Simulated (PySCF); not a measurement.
Run report: Si$_{4}$PH$_{11}$, NMR shielding calculation

The run: NMR shielding calculation of Si$_{4}$PH$_{11}$. Method and program: GIAO PBE0/pcSseg-1 NMR shielding, non-relativistic, gas phase (PySCF 2.14.0).

The geometry comes from this level: GFN2-xTB, MD frame at 625 fs, 300 K. It belongs to a series of runs on one base structure; here: MD frame at 625 fs, 300 K. Figures and captions count atoms from 1; the log counts them from 0 in places.

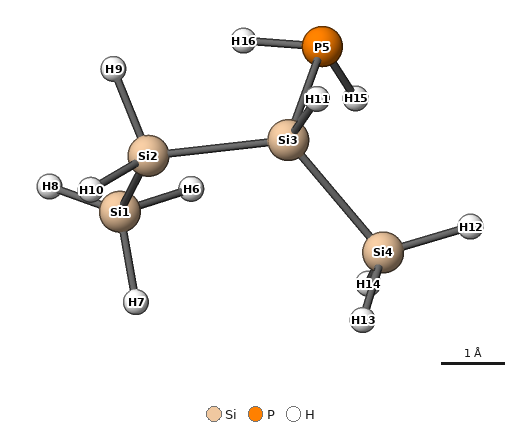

The structure (ball-and-stick view, seen at a tilt; atoms are numbered from 1 in the order of the input).

The input:
```
{"job": {"kind": "nmr", "xc": "PBE0", "basis": "pcSseg-1", "pop": false}, "charge": 0, "multiplicity": 1}
Si    -3.280500    -0.090000     0.057500
Si    -1.779800    -0.121400     1.887800
Si     0.452600     0.031700     1.331700
Si     1.404900    -1.410000    -0.284600
P      0.422600     2.082400     0.371700
H     -2.570200     0.621400    -0.949400
H     -3.202900    -1.451000    -0.506600
H     -4.613800     0.574100     0.037400
H     -2.076100     1.117400     2.679100
H     -2.203700    -1.092900     2.940200
H      1.494100     0.169800     2.322800
H      2.695200    -0.951700    -0.783900
H      1.415800    -2.826100     0.257000
H      0.519000    -1.334900    -1.422600
H      0.329400     1.754300    -0.971500
H     -0.919500     2.317900     0.570300
```

The first line tells a small driver script what to run in PySCF; the rest is the geometry in Å.

Run as:
```bash
OMP_NUM_THREADS=1 python <driver script> task.json out
```

Output:
```
coarse grid: 14944 points
cycle   1  E = -1505.1836256843  dE = -1.732e-01  |g| = 1.968e-01  |ddm| = 3.535e+00
cycle   2  E = -1505.1877791355  dE = -4.153e-03  |g| = 1.522e-01  |ddm| = 5.050e-01
cycle   3  E = -1505.1949764512  dE = -7.197e-03  |g| = 3.860e-02  |ddm| = 3.066e-01
cycle   4  E = -1505.1954623004  dE = -4.858e-04  |g| = 6.944e-03  |ddm| = 7.223e-02
cycle   5  E = -1505.1954774500  dE = -1.515e-05  |g| = 2.982e-03  |ddm| = 1.641e-02
cycle   6  E = -1505.1954804365  dE = -2.986e-06  |g| = 3.885e-04  |ddm| = 5.207e-03
final grid: 118728 points
cycle   7  E = -1505.2215772882  dE = -1.634e-05  |g| = 2.517e-03  |ddm| = 2.884e-02
cycle   8  E = -1505.2215773284  dE = -4.010e-08  |g| = 1.977e-03  |ddm| = 5.575e-03
cycle   9  E = -1505.2215782944  dE = -9.661e-07  |g| = 3.738e-04  |ddm| = 3.406e-03
cycle  10  E = -1505.2215783453  dE = -5.088e-08  |g| = 6.620e-05  |ddm| = 7.512e-04
cycle  11  E = -1505.2215783469  dE = -1.586e-09  |g| = 1.724e-05  |ddm| = 1.328e-04
cycle  12  E = -1505.2215783470  dE = -8.686e-11  |g| = 3.368e-06  |ddm| = 3.801e-05
```

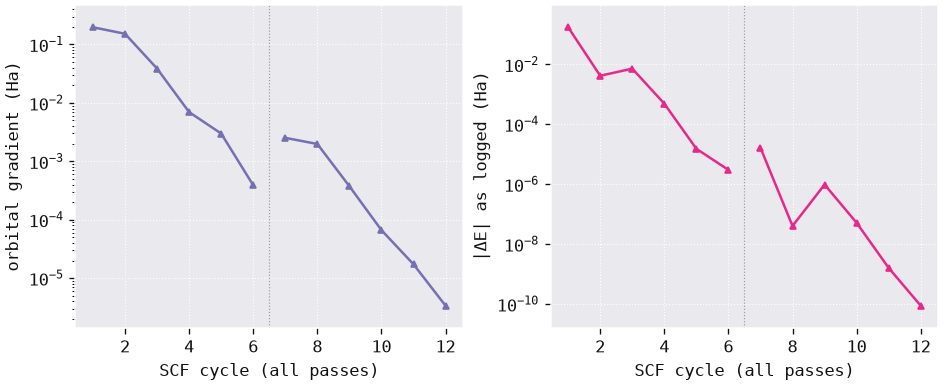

Convergence of the self-consistent field: orbital gradient and size of the energy change against the SCF cycle. The dotted line marks the change from a coarse to the final integration grid. The first 6 cycles use a coarse grid, the final grid takes over at cycle 7, and the field converges after 12 cycles in all.

```
converged SCF energy = -1505.2215783470

GIAO shielding tensors (ppm)
atom      isotropic    diamagn.    paramagn.     s11        s22        s33       span
  0 Si     474.369     881.849    -407.480    428.335    494.094    500.679     72.344
  1 Si     465.619     880.130    -414.511    426.492    465.292    505.074     78.583
  2 Si     468.240     882.286    -414.046    416.928    491.424    496.369     79.441
  3 Si     454.117     880.936    -426.818    434.243    445.541    482.567     48.324
  4 P      576.443     968.620    -392.177    482.428    584.150    662.750    180.322
  5 H       28.820      32.578      -3.758     24.431     29.334     32.697      8.266
  6 H       27.928      30.077      -2.149     23.712     26.469     33.602      9.890
  7 H       27.688      29.076      -1.387     24.176     24.676     34.213     10.037
  8 H       27.746      29.533      -1.787     24.039     25.955     33.244      9.204
  9 H       27.619      28.151      -0.532     23.218     24.669     34.970     11.751
 10 H       28.126      30.472      -2.346     23.987     24.987     35.406     11.419
 11 H       28.083      29.765      -1.682     24.338     26.015     33.896      9.557
 12 H       27.202      28.682      -1.481     23.437     24.908     33.259      9.822
 13 H       28.545      31.027      -2.482     24.699     27.986     32.950      8.252
 14 H       30.155      32.366      -2.211     25.709     27.815     36.941     11.232
 15 H       30.693      32.639      -1.946     24.950     30.189     36.939     11.989
```

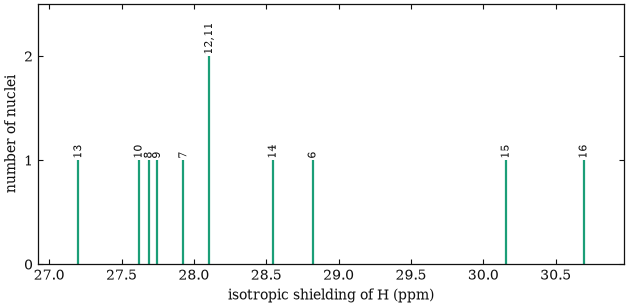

Isotropic shieldings of the hydrogen nuclei in this fixed geometry, labelled by atom number; shielding grows to the right, so chemical shift grows to the left. The least shielded is H13 (27.2 ppm), the most shielded H16 (30.7 ppm).

Summary:

```json
{"quantity": "outcome", "value": "converged"}
{"quantity": "total energy", "value": "−1505.221578 hartree"}
{"quantity": "HOMO", "value": "−7.06 eV"}
{"quantity": "LUMO", "value": "−1.24 eV"}
{"quantity": "dipole moment", "value": "1.32 D"}
{"quantity": "isotropic shielding, Si", "value": "454.1 to 474.4 ppm"}
{"quantity": "isotropic shielding, P", "value": "576.4 ppm"}
{"quantity": "isotropic shielding, H", "value": "27.2 to 30.7 ppm"}
{"quantity": "hardware", "value": "1 CPU thread, shared host"}
{"quantity": "wall time", "value": "60 s"}
{"quantity": "peak memory", "value": "0.82 GiB"}
```

Hardware used: one thread of Intel Xeon at 2.5 GHz. The machine was shared with other jobs.
